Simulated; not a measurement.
## Single-point calculation, with input and output: Cs2Se3

Cs2Se3 (Pn-3m, 10 atoms in the cell), computed with DFT PBE, scalar-relativistic, plane waves, PAW, no spin polarisation.

The structure was made by swapping elements on the sites of another compound; it need not be a known phase. It belongs to a series of runs on one base structure; here: Mg3P2 type (Pn-3m, No. 224). Figures and captions count atoms from 1; the log counts them from 0 in places.

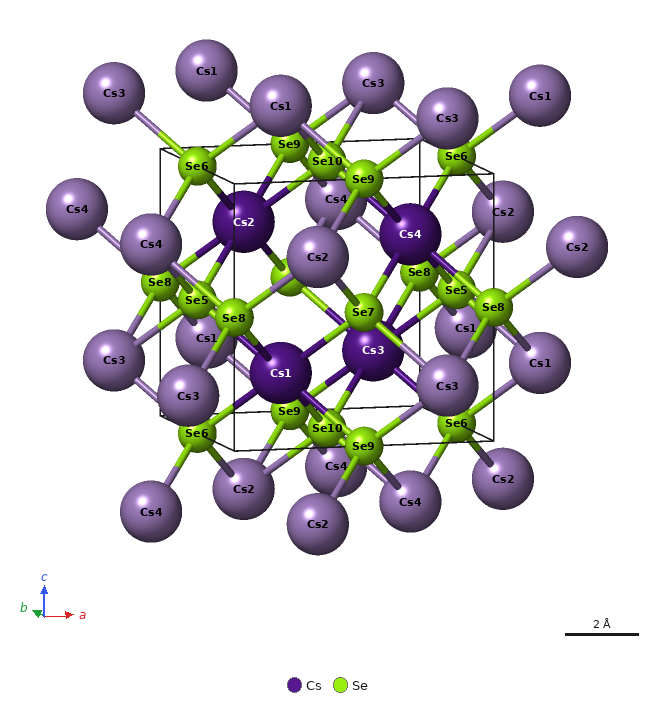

Fig. 1: The structure (ball-and-stick view of the cell of the calculation, seen slightly off an axis; neighbours outside the cell are drawn fainter; atoms are numbered from 1 in the order of the input). Near neighbours in the crystal (not all of them lie inside the picture): Cs has 6 Se at 3.21 Å; Se has 4 Cs at 3.21 Å.

**Input**
```yaml
crystal:
  lattice:
    - [7.404080295, 0.0, 0.0]
    - [0.0, 7.404080295, 0.0]
    - [0.0, 0.0, 7.404080295]
  atoms:
    - { symbol: Cs, position: [0.25, 0.25, 0.25] }
    - { symbol: Cs, position: [0.25, 0.75, 0.75] }
    - { symbol: Cs, position: [0.75, 0.75, 0.25] }
    - { symbol: Cs, position: [0.75, 0.25, 0.75] }
    - { symbol: Se, position: [0.0, 0.5, 0.5] }
    - { symbol: Se, position: [0.0, 0.5, 0.0] }
    - { symbol: Se, position: [0.5, 0.0, 0.5] }
    - { symbol: Se, position: [0.0, 0.0, 0.5] }
    - { symbol: Se, position: [0.5, 0.0, 0.0] }
    - { symbol: Se, position: [0.5, 0.5, 0.0] }
basis:
  ecutwfc: 420
kpoints:
  mp_grid: { grid: [4, 4, 4] }
hamiltonian:
  xc: pbe
scf:
  occupations: { method: gaussian, width: 0.1 }
  lower_state_search: "off"
output:
  forces: true
  stress: true
  eigenvalues: true
```

Command:
```bash
dft run input.yaml --threads 1 --pin off --max-ram 2560MiB --backend cpu --events-out ev --progress --plain --runs-dir out
```

**The program's output**
```
Engine: dft, x86_64-unknown-linux-gnu
Pseudopotentials: kind: paw
Pseudopotential: Cs, paw, valence charge 9, recommended cutoff 420 eV (normal), Cs.paw
Pseudopotential: Se, paw, valence charge 16, recommended cutoff 420 eV (normal), Se.paw
Functional definition: PBE
  parameter kappa = 0.804
  parameter beta = 0.06672455060314922
  exchange = pbe_x(kappa = kappa, mu = beta*pi^2/3)
  correlation = pbe_c(beta = beta)
Crystal: 10 atoms, lattice volume = 405.895 Å³
Basis set: ecut = 420 eV, 8025 PW (Γ), exchange–correlation on 100×100×100 points (8 copies of the dense FFT grid, shifted against one another)
Bands: 80, of which v1, the nominal top of the filled ones, is band 66 counted from 1 (65 counted from 0)
Symmetry: 48 space group operations
Space group: Pn-3m (ITA 224), of the structure as read, at distance tolerance 7.4e-5 Å
k-points: 10 of 64
Non-local potential: Cs, projectors of the file, l = 0: 3, l = 1: 2, l = 2: 2, l = 3: 2
Non-local potential: Se, projectors of the file, l = 0: 2, l = 1: 2, l = 2: 3, l = 3: 1
PAW form: soft (Blöchl's): semilocal exchange-correlation on the pseudo side does not see the compensation charge
PAW one-centre angular grid: Cs, 194 points (default); XC on 64 Gauss nodes
PAW one-centre angular grid: Se, 590 points (default); XC on 64 Gauss nodes
Initial density: superposition of atomic densities (neutral atoms: chi_scale 0, normalization atom), corrected by the library's trained network
Initial wavefunctions: pseudopotential atomic-orbital guess
Functional: x = pbe(κ = 0.804, μ = 0.2195149727645171), c = pbe(β = 0.06672455060314922)
SCF iter   1: F=—  HF=-55496.060145 eV  |F-HF|=—  |Δ(HF+E_count)|=         —  Δρ=2.10e-3  dr2=2.31e-2  ethr=1.77e-3  ⟨swp⟩=8.6  Hψ=3296  notcnv=0  defer=21
preconditioner: auto → LDOS  [metal: Δε(μ)=0.021 eV  Ē_g=9.311 eV  σ=0.100 eV  W_gap=0.12  n_scr=80 (ndim 8)  ℏωp=14.7 eV  f_vac=0.201  D(μ)=18.16/eV (n_scr^D=170)  β→1.0]
SCF iter   2: F=—  HF=-55496.052577 eV  |F-HF|=—  |Δ(HF+E_count)|=   7.57e-3  Δρ=1.16e-3  dr2=5.26e-3  ethr=1.75e-5  ⟨swp⟩=2.0  Hψ=1340  notcnv=0  defer=31
SCF iter   3: F=—  HF=-55496.051691 eV  |F-HF|=—  |Δ(HF+E_count)|=   8.86e-4  Δρ=3.40e-4  dr2=1.06e-3  ethr=3.99e-6  ⟨swp⟩=2.1  Hψ=1073  notcnv=0  defer=31
SCF iter   4: F=—  HF=-55496.051384 eV  |F-HF|=—  |Δ(HF+E_count)|=   3.07e-4  Δρ=1.27e-4  dr2=1.51e-4  ethr=8.02e-7  ⟨swp⟩=2.1  Hψ=1048  notcnv=0  defer=31
SCF iter   5: F=—  HF=-55496.051326 eV  |F-HF|=—  |Δ(HF+E_count)|=   5.81e-5  Δρ=2.73e-5  dr2=4.22e-6  ethr=1.14e-7  ⟨swp⟩=2.4  Hψ=1520  notcnv=0  defer=31
SCF iter   6: F=—  HF=-55496.050717 eV  |F-HF|=—  |Δ(HF+E_count)|=   6.09e-4  Δρ=1.07e-5  dr2=7.48e-7  ethr=3.20e-9  ⟨swp⟩=2.0  Hψ=1419  notcnv=0  defer=31
SCF iter   7: F=-55496.050717 eV  HF=-55496.050717 eV  |F-HF|=7.28e-12  |Δ(HF+E_count)|=   1.79e-7  Δρ=2.76e-6  dr2=4.83e-8  ethr=7.58e-11  ⟨swp⟩=11.5  Hψ=4284  notcnv=0
SCF 1 converged in 7 iterations: F = -55496.050717 eV  dr2 = 4.83e-8
  greatest PAW one-centre occupation: 1.000 electrons in one spin orbital (limit 2), on the Se atom at site 6 (counted from 0), in its partial waves of l = 2
SCF converged after 7 iterations
Free energy (F): -55496.050717 eV
Harris-Foulkes:  -55496.050717 eV  (|F-HF|=7.28e-12)
Internal energy: -55495.955069 eV  (E = F + TS)
E sigma→0 (E₀):  -55496.002893 eV
Entropy (-TS):   -0.095648 eV (-9.565 meV/atom)
Fermi energy:    3.856231 eV
--- Per-component energies (eV) ---
  E_band       = -2783.896801
  E_kinetic    = 1289.102325
  E_local      = -19286.321469  (includes V_loc(G=0)·N_el)
  E_nonlocal   = -3451.417703
  E_hartree    = 9265.456856
  E_xc         = -1322.759775
  E_vxc        = -1094.970986  (∫ρ·V_xc dr)
  E_paw        = -31735.613624  (= ΣΔE_a)
  E_vpaw       = 1228.778142  (= ΣTr[D̂ρ^β])
  E_aug_tail   = -0.003507  (compensation charges beyond the density's cutoff)
  E_ewald      = -10254.398172
  E_smearing   = -0.095648  (= −TS)
  E_closure    = 0.000000  (closes the sum)
  Σ components = -55496.050717   (vs F -55496.050717, Δ=0.00e0)
--- Forces (eV/Å), atoms counted from 1 ---
  atom   1  Cs     0.00000000     0.00000000    -0.00000000
  atom   2  Cs     0.00000000     0.00000000     0.00000000
  atom   3  Cs     0.00000000     0.00000000    -0.00000000
  atom   4  Cs     0.00000000    -0.00000000     0.00000000
  atom   5  Se    -0.00000000    -0.00000000     0.00000000
  atom   6  Se     0.00000000    -0.00000000     0.00000000
  atom   7  Se     0.00000000    -0.00000000    -0.00000000
  atom   8  Se     0.00000000     0.00000000     0.00000000
  atom   9  Se    -0.00000000    -0.00000000    -0.00000000
  atom  10  Se     0.00000000     0.00000000     0.00000000
  max |Σ_I F_I| component: 5.78e-19 eV/Å
--- Stress (GPa, compression-positive) ---
        4.296612       0.000000       0.000000
        0.000000       4.296612       0.000000
        0.000000      -0.000000       4.296612
  P = ⅓ Tr σ = 4.2966 GPa (42.966 kbar)
--- Band table (eV; the first three rows and the last of 10) ---
  k-point 0: bands = ["-42.9273", "-42.9273", "-42.9273", "-42.9273", "-42.9273", "-42.9273", "-42.9250", "-42.9247", "-42.9247", "-42.9241", "-42.9241", "-42.9238", "-42.7786", "-42.7786", "-42.7786", "-42.7786", "-42.7786", "-42.7786", "-42.7786", "-42.7786", "-42.7786", "-42.7786", "-42.7786", "-42.7786", "-42.7275", "-42.7274", "-42.7274", "-42.7272", "-42.7272", "-42.7271", "-16.1844", "-16.1278", "-16.1278", "-16.1278", "-8.0628", "-8.0628", "-7.7407", "-7.3876", "-7.3876", "-7.3041", "-3.5651", "-3.5651", "-3.5651", "-3.3549", "-3.3549", "-3.3549", "-3.0914", "-3.0914", "-3.0914", "-2.9327", "-2.3558", "-2.3558", "1.5333", "1.5333", "1.5333", "2.7614", "2.7614", "2.7614", "3.0341", "3.0341", "3.0341", "3.7902", "3.7902", "3.7902", "4.0072", "4.0072", "4.0072", "4.4088", "4.4088", "4.4088", "7.1977", "8.7834", "8.7834", "8.7834", "9.4640", "9.4640", "9.5693", "9.8231", "11.2835", "11.2835"]
  k-point 1: bands = ["-42.9273", "-42.9273", "-42.9273", "-42.9273", "-42.9273", "-42.9273", "-42.9250", "-42.9247", "-42.9246", "-42.9242", "-42.9241", "-42.9239", "-42.7786", "-42.7786", "-42.7786", "-42.7786", "-42.7786", "-42.7786", "-42.7786", "-42.7786", "-42.7786", "-42.7786", "-42.7786", "-42.7786", "-42.7275", "-42.7275", "-42.7274", "-42.7273", "-42.7272", "-42.7272", "-16.1762", "-16.1362", "-16.1278", "-16.1278", "-8.0155", "-7.9811", "-7.7839", "-7.5091", "-7.3864", "-7.3225", "-3.5448", "-3.5448", "-3.3648", "-3.3648", "-3.3638", "-3.2345", "-3.1131", "-3.1131", "-3.0570", "-2.9720", "-2.5132", "-2.5073", "1.6869", "1.6869", "1.8580", "2.6409", "2.6409", "2.9138", "3.0099", "3.0099", "3.1347", "3.5867", "3.6108", "3.6108", "3.8079", "3.8570", "4.1683", "4.1683", "4.3958", "4.3958", "7.5129", "8.8956", "9.0584", "9.0584", "9.2473", "9.6090", "9.6216", "10.2117", "10.7475", "11.0979"]
  k-point 2: bands = ["-42.9273", "-42.9273", "-42.9273", "-42.9273", "-42.9273", "-42.9273", "-42.9248", "-42.9248", "-42.9244", "-42.9244", "-42.9240", "-42.9240", "-42.7786", "-42.7786", "-42.7786", "-42.7786", "-42.7786", "-42.7786", "-42.7786", "-42.7786", "-42.7786", "-42.7786", "-42.7786", "-42.7786", "-42.7275", "-42.7275", "-42.7273", "-42.7273", "-42.7272", "-42.7272", "-16.1562", "-16.1562", "-16.1278", "-16.1278", "-7.8989", "-7.8989", "-7.7642", "-7.7642", "-7.3618", "-7.3618", "-3.5207", "-3.5207", "-3.3772", "-3.3772", "-3.1359", "-3.1359", "-3.0614", "-3.0614", "-2.9175", "-2.9175", "-2.8411", "-2.8411", "1.9478", "1.9478", "2.3520", "2.3520", "2.7057", "2.7057", "3.1172", "3.1172", "3.2878", "3.2878", "3.4092", "3.4092", "3.4245", "3.4245", "4.3037", "4.3037", "4.3633", "4.3633", "8.2753", "8.2753", "9.4412", "9.4412", "9.4698", "9.4698", "10.0410", "10.0410", "10.5334", "10.5334"]
  k-point 9: bands = ["-42.9274", "-42.9273", "-42.9273", "-42.9273", "-42.9273", "-42.9273", "-42.9244", "-42.9244", "-42.9244", "-42.9244", "-42.9244", "-42.9244", "-42.7786", "-42.7786", "-42.7786", "-42.7786", "-42.7786", "-42.7786", "-42.7786", "-42.7786", "-42.7786", "-42.7786", "-42.7786", "-42.7786", "-42.7273", "-42.7273", "-42.7273", "-42.7273", "-42.7273", "-42.7273", "-16.1454", "-16.1454", "-16.1454", "-16.1313", "-7.8556", "-7.8556", "-7.8556", "-7.5136", "-7.5136", "-7.5136", "-3.4173", "-3.3627", "-3.3627", "-3.3627", "-3.3417", "-3.3417", "-3.1484", "-3.1484", "-3.1484", "-2.6265", "-2.6265", "-2.6265", "2.4247", "2.4247", "2.4247", "2.6998", "2.6998", "2.7874", "2.7874", "2.7874", "2.8938", "3.4139", "3.4249", "3.4249", "3.4249", "3.7044", "3.7044", "3.7044", "3.9558", "3.9558", "8.5927", "9.4093", "9.4093", "9.4093", "9.9505", "10.1675", "10.1675", "10.1675", "10.1761", "10.1761"]
```

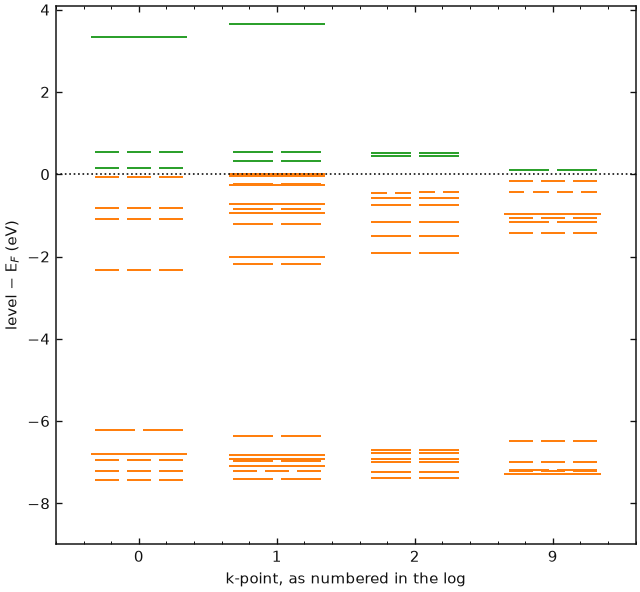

Fig. 2: Kohn–Sham levels near the Fermi level (dotted) at the few k-points that the log prints; levels within 0.02 eV of each other stand side by side. The system is metallic on the full mesh.

**Results in brief**

- outcome: converged
- space group (tolerance 0.01 Å): Pn-3m (224)
- electrons treated: 132
- free energy: −55496.0507 eV
- Fermi energy: 3.856 eV
- gap on the k-point mesh: none (metallic)
- pressure: 4.30 GPa
- largest force (length of the vector): under 0.001 eV/Å
- hardware: 1 thread of Intel Xeon @ 2.50GHz (Skylake/Cascade Lake), 192 GiB of memory available, shared host
- wall time: 36 s
- peak memory: 0.72 GiB
